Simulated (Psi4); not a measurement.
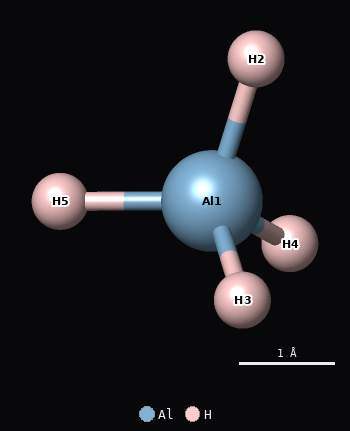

Fig. 1: The input geometry (ball-and-stick view, seen at a tilt; atoms are numbered from 1 in the order of the input). Sticks mark near contacts. Bond lengths as drawn: Al–H 1.63 Å.

# Run report: AlH4 (charge −1), field calculation

AlH4, charge −1, computed with MP2-F12/aug-cc-pVDZ, RHF, in an applied electric field (Psi4 1.11).

The geometry comes from this level: GFN2-xTB.

**The input (calc.in)**
```
memory 1600 MB

molecule system {
  -1 1
  Al    -0.001450    -0.001080    -0.000010
  H      0.012860    -0.019320     1.627070
  H      1.530040     0.013000    -0.552880
  H     -0.773910     1.334120    -0.520140
  H     -0.767540    -1.326720    -0.554050
  symmetry c1
  no_reorient
  no_com
}

set globals {
  reference      rhf
  scf_type       df
  freeze_core    true
  perturb_h      true
  perturb_with   dipole
  perturb_dipole [0.0, 0.0, 0.005]
}

energy("mp2-f12/aug-cc-pVDZ")
```

Machine: 1 thread of AMD EPYC (Zen 3), 192 GiB of memory available, shared host.

Run as:
```bash
psi4 -n 1 calc.in calc.out
```

**Output**
```
Psi4 1.11 release

   => Loading Basis Set <=

    Name: AUG-CC-PVDZ
    Role: ORBITAL
    Keyword: BASIS

         ---------------------------------------------------------
                                   SCF
                              RHF Reference
                        1 Threads,   1525 MiB Core
         ---------------------------------------------------------

  ==> Geometry <==

    Molecular point group: c1
    Full point group: C1

    Geometry (in Angstrom), charge = -1, multiplicity = 1:

       Center              X                  Y                   Z               Mass
    ------------   -----------------  -----------------  -----------------  -----------------
         AL          -0.001450000000    -0.001080000000    -0.000010000000    26.981538530000
         H            0.012860000000    -0.019320000000     1.627070000000     1.007825032230
         H            1.530040000000     0.013000000000    -0.552880000000     1.007825032230
         H           -0.773910000000     1.334120000000    -0.520140000000     1.007825032230
         H           -0.767540000000    -1.326720000000    -0.554050000000     1.007825032230

  Running in c1 symmetry.

  Rotational constants: A =      2.37032  B =      2.36586  C =      2.36448 [cm^-1]
  Rotational constants: A =  71060.48147  B =  70926.63428  C =  70885.28278 [MHz]
  Nuclear repulsion =   18.097725054282996

  Charge       = -1
  Multiplicity = 1
  Electrons    = 18
  Nalpha       = 9
  Nbeta        = 9

  ==> Algorithm <==

  SCF Algorithm Type is DF.
  DIIS enabled.
  MOM disabled.
  Fractional occupation disabled.
  Guess Type is SAD.
  Energy threshold   = 1.00e-08
  Density threshold  = 1.00e-08
  Integral threshold = 1.00e-12

  ==> Primary Basis <==

  Basis Set: AUG-CC-PVDZ
    Blend: AUG-CC-PVDZ
    Number of shells: 31
    Number of basis functions: 63
    Number of Cartesian functions: 65
    Spherical Harmonics?: true
    Max angular momentum: 2

   => Loading Basis Set <=

    Name: (AUG-CC-PVDZ AUX)
    Role: RIFIT
    Keyword: DF_BASIS_F12

  ==> Integral Setup <==

  DFHelper Memory: AOs need 0.006 GiB; user supplied 1.118 GiB.
  SCF_SUBTYPE=INCORE selected. In-core MEM_DF algorithm will be used.
  Using in-core AOs.

  ==> MemDFJK: Density-Fitted J/K Matrices <==

    J tasked:                   Yes
    K tasked:                   Yes
    wK tasked:                   No
    Memory [MiB]:              1144
    Algorithm:                 Core
    Schwarz Cutoff:           1E-12
    Mask sparsity (%):       0.0000
    Fitting Condition:        1E-10

   => Auxiliary Basis Set <=

  Basis Set: (AUG-CC-PVDZ AUX)
    Blend: AUG-CC-PVDZ-RI
    Number of shells: 64
    Number of basis functions: 184
    Number of Cartesian functions: 210
    Spherical Harmonics?: true
    Max angular momentum: 3

  Perturbing V by 0.005000 mu(z).
  Minimum eigenvalue in the overlap matrix is 6.8360594283E-04.
  Reciprocal condition number of the overlap matrix is 9.2457913882E-05.
    Using symmetric orthogonalization.

  ==> Pre-Iterations <==

  SCF Guess: Superposition of Atomic Densities via on-the-fly atomic UHF (no occupation information).

   -------------------------
    Irrep   Nso     Nmo
   -------------------------
     A         63      63
   -------------------------
    Total      63      63
   -------------------------

  ==> Iterations <==

                           Total Energy        Delta E     RMS |[F,P]|

   @DF-RHF iter SAD:  -243.52448712839768   -2.43524e+02   0.00000e+00
   @DF-RHF iter   1:  -244.20283567396581   -6.78349e-01   2.22688e-03 ADIIS/DIIS
   @DF-RHF iter   2:  -244.22827207442671   -2.54364e-02   4.66231e-04 ADIIS/DIIS
   @DF-RHF iter   3:  -244.22944681223120   -1.17474e-03   1.38431e-04 ADIIS/DIIS
   @DF-RHF iter   4:  -244.22962793547379   -1.81123e-04   1.82331e-05 DIIS
   @DF-RHF iter   5:  -244.22963155034358   -3.61487e-06   1.97054e-06 DIIS
   @DF-RHF iter   6:  -244.22963158341042   -3.30668e-08   2.23105e-07 DIIS
   @DF-RHF iter   7:  -244.22963158387896   -4.68532e-10   4.36985e-08 DIIS
   @DF-RHF iter   8:  -244.22963158390209   -2.31353e-11   8.00696e-09 DIIS
  Energy and wave function converged.

  ==> Post-Iterations <==

    Orbital Energies [Eh]
    ---------------------

    Doubly Occupied:

       1A    -58.227856     2A     -4.639564     3A     -2.951956
       4A     -2.951766     5A     -2.951758     6A     -0.362091
       7A     -0.202472     8A     -0.194965     9A     -0.194506

    Virtual:

      10A      0.124006    11A      0.124206    12A      0.125330
      13A      0.176953    14A      0.207012    15A      0.234730
      16A      0.235049    17A      0.256825    18A      0.301408
      19A      0.301530    20A      0.307482    21A      0.307580
      22A      0.317192    23A      0.464962    24A      0.471594
      25A      0.471835    26A      0.483428    27A      0.497042
      28A      0.521180    29A      0.524020    30A      0.524088
      31A      0.589125    32A      0.589153    33A      0.618836
      34A      0.619144    35A      0.624347    36A      0.714049
      37A      0.718832    38A      0.719256    39A      0.795381
      40A      0.796273    41A      0.798849    42A      0.954975
      43A      0.955075    44A      0.997257    45A      1.076536
      46A      1.083020    47A      1.083195    48A      1.311268
      49A      1.419264    50A      1.425822    51A      1.426133
      52A      2.063987    53A      2.064095    54A      2.069094
      55A      2.173877    56A      2.174581    57A      2.178919
      58A      2.218749    59A      2.218938    60A      2.271989
      61A      2.342797    62A      2.349385    63A      2.350476

    Final Occupation by Irrep:
              A
    DOCC [     9 ]
    NA   [     9 ]
    NB   [     9 ]

  @DF-RHF Final Energy:  -244.22963158390209

   => Energetics <=

    Nuclear Repulsion Energy =             18.0977250542829964
    One-Electron Energy =                -379.3008469972423313
    Two-Electron Energy =                 116.9734903590572515
    Total Energy =                       -244.2296315839020906

Computation Completed

Properties will be evaluated at   0.000000,   0.000000,   0.000000 [a0]

Properties computed using the SCF density matrix

 Multipole Moments:

 ------------------------------------------------------------------------------------
     Multipole            Electronic (a.u.)      Nuclear  (a.u.)        Total (a.u.)
 ------------------------------------------------------------------------------------

 L = 1.  Multiply by 2.5417464519 to convert [e a0] to [Debye]
 Dipole X            :          0.0295133           -0.0328812           -0.0033680
 Dipole Y            :          0.0222683           -0.0244909           -0.0022226
 Dipole Z            :         -0.2489958           -0.0002457           -0.2492414
 Magnitude           :                                                    0.2492741

 ------------------------------------------------------------------------------------

	total time  =          1 seconds =       0.02 minutes

  //>>>>>>>>>>>>>>>>>>>>>>>>>>>>>>>>>>>//
  //               DFMP2               //
  //<<<<<<<<<<<<<<<<<<<<<<<<<<<<<<<<<<<//

   => Loading Basis Set <=

    Name: (AUG-CC-PVDZ AUX)
    Role: RIFIT
    Keyword: DF_BASIS_F12

	 --------------------------------------------------------
	                          DF-MP2
	      2nd-Order Density-Fitted Moller-Plesset Theory
	              RMP2 Wavefunction,   1 Threads

	 --------------------------------------------------------

   => Auxiliary Basis Set <=

  Basis Set: (AUG-CC-PVDZ AUX)
    Blend: AUG-CC-PVDZ-RI
    Number of shells: 64
    Number of basis functions: 184
    Number of Cartesian functions: 210
    Spherical Harmonics?: true
    Max angular momentum: 3

	 --------------------------------------------------------
	                 NBF =    63, NAUX =   184
	 --------------------------------------------------------
	   CLASS    FOCC     OCC    AOCC    AVIR     VIR    FVIR
	   PAIRS       5       9       4      54      54       0
	 --------------------------------------------------------

	-----------------------------------------------------------
	 ==================> DF-MP2 Energies <====================
	-----------------------------------------------------------
	 Reference Energy          =    -244.2296315839020906 [Eh]
	 Singles Energy            =      -0.0000000000000000 [Eh]
	 Same-Spin Energy          =      -0.0084465095781522 [Eh]
	 Opposite-Spin Energy      =      -0.1044971808589183 [Eh]
	 Correlation Energy        =      -0.1129436904370706 [Eh]
	 Total Energy              =    -244.3425752743391683 [Eh]
	-----------------------------------------------------------
	 ================> DF-SCS-MP2 Energies <==================
	-----------------------------------------------------------
	 SCS Same-Spin Scale       =       0.3333333333333333 [-]
	 SCS Opposite-Spin Scale   =       1.2000000000000000 [-]
	 SCS Same-Spin Energy      =      -0.0028155031927174 [Eh]
	 SCS Opposite-Spin Energy  =      -0.1253966170307020 [Eh]
	 SCS Correlation Energy    =      -0.1282121202234194 [Eh]
	 SCS Total Energy          =    -244.3578437041255143 [Eh]
	-----------------------------------------------------------

	total time  =          1 seconds =       0.02 minutes

  //>>>>>>>>>>>>>>>>>>>>>>>>>>>>>>>>>>>//
  //              MP2-F12              //
  //<<<<<<<<<<<<<<<<<<<<<<<<<<<<<<<<<<<//

 -----------------------------------------------------------
                      DF-MP2-F12/3C(FIX)
             Density-Fitted Explicitly Correlated
               2nd Order Moeller-Plesset Theory
                RMP2 Wavefunction,  1 Threads

 -----------------------------------------------------------

 Using DF INCORE algorithm

 ===> Forming the OBS and CABS <===

  Orbital Basis Set (OBS)
  Basis Set: AUG-CC-PVDZ
    Blend: AUG-CC-PVDZ
    Number of shells: 31
    Number of basis functions: 63
    Number of Cartesian functions: 65
    Spherical Harmonics?: true
    Max angular momentum: 2

  Complementary Auxiliary Basis Set (CABS)
    Orthogonalizing basis for space RIBS.
    0 linear dependencies will be 'removed'.
    Projecting out 'ALL' from 'RIBS' to obtain space 'CABS'
    0 linear dependencies will be 'removed'.
        Orbital space before projecting out:    (n = 1): 221
        Orbital space after projecting out:     (n = 1): 158

  Basis Set: CABS
    Blend: AUG-CC-PVDZ + AUG-CC-PVDZ-OPTRI
    Number of shells: 81
    Number of basis functions: 221
    Number of Cartesian functions: 250
    Spherical Harmonics?: true
    Max angular momentum: 4

  Auxiliary Basis Set
  Basis Set: (AUG-CC-PVDZ AUX)
    Blend: AUG-CC-PVDZ-RI
    Number of shells: 64
    Number of basis functions: 184
    Number of Cartesian functions: 210
    Spherical Harmonics?: true
    Max angular momentum: 3

  Frozen Core Orbitals:   5

  ----------------------------------------
      NOCC   NOBS   NCABS    NRI   NAUX
  ----------------------------------------
         9     63     158    221    184
  ----------------------------------------

 ===> Forming the Integrals <===
 No screening will be used to compute integrals
   Fock Matrix
   One-Electron Integrals
     Forming J
     Forming K

 ===> Forming the F12 Intermediate Tensors <===
   [J_AB]^(-1)
   V Intermediate
   X Intermediate
   C Intermediate
   B Intermediate

 ===> Computing F12/3C(FIX) Energy Correction <===

  i   j  |     E_F12(Singlet)     E_F12(Triplet)            E_F12
 ----------------------------------------------------------------------
  6   6  |    -0.001744582113     0.000000000000      -0.001744582113
  6   7  |    -0.003496140481    -0.000311624512      -0.003807764993
  6   8  |    -0.003266062156    -0.000313879966      -0.003579942122
  6   9  |    -0.003262587337    -0.000314612155      -0.003577199492
  7   7  |    -0.003441049887     0.000000000000      -0.003441049887
  7   8  |    -0.001486717365    -0.000349447481      -0.001836164846
  7   9  |    -0.001396807960    -0.000350665364      -0.001747473324
  8   8  |    -0.003214635598     0.000000000000      -0.003214635598
  8   9  |    -0.002222429232    -0.000350400646      -0.002572829878
  9   9  |    -0.003260539139     0.000000000000      -0.003260539139

 ===> DF-MP2-F12/3C(FIX) Energies <===

     RHF Reference Energy:              -244.229631583902
     CABS Singles Correction:            -0.010712852711
     CABS-corrected Reference Energy:   -244.240344436613
     MP2 Correlation Energy:             -0.112943690437
     F12/3C(FIX) Correction Energy:      -0.028782181390
     MP2-F12/3C(FIX) Correlation Energy: -0.141725871827
  Total DF-MP2-F12/3C(FIX) Energy:      -244.382070308440

	total time  =          5 seconds =       0.08 minutes

    Psi4 run time: 0:00:06.63
```

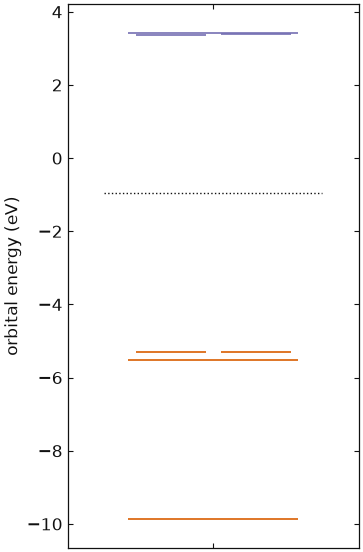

Fig. 2: Orbital energies near the frontier (SCF reference); the dotted line parts filled from empty levels, and levels within 0.02 eV of each other stand side by side. Highest filled −5.29 eV, lowest empty 3.37 eV, 8.66 eV apart.

**Results in brief**

- outcome: converged
- total energy: −244.382070 hartree
- SCF energy: −244.229632 hartree
- MP2 energy: −244.342575 hartree
- correlation energy: −0.141726 hartree
- basis functions: 63
- HOMO of the SCF reference: −5.29 eV
- LUMO of the SCF reference: 3.37 eV
- wall time: 8.4 s
- peak memory: 0.54 GiB
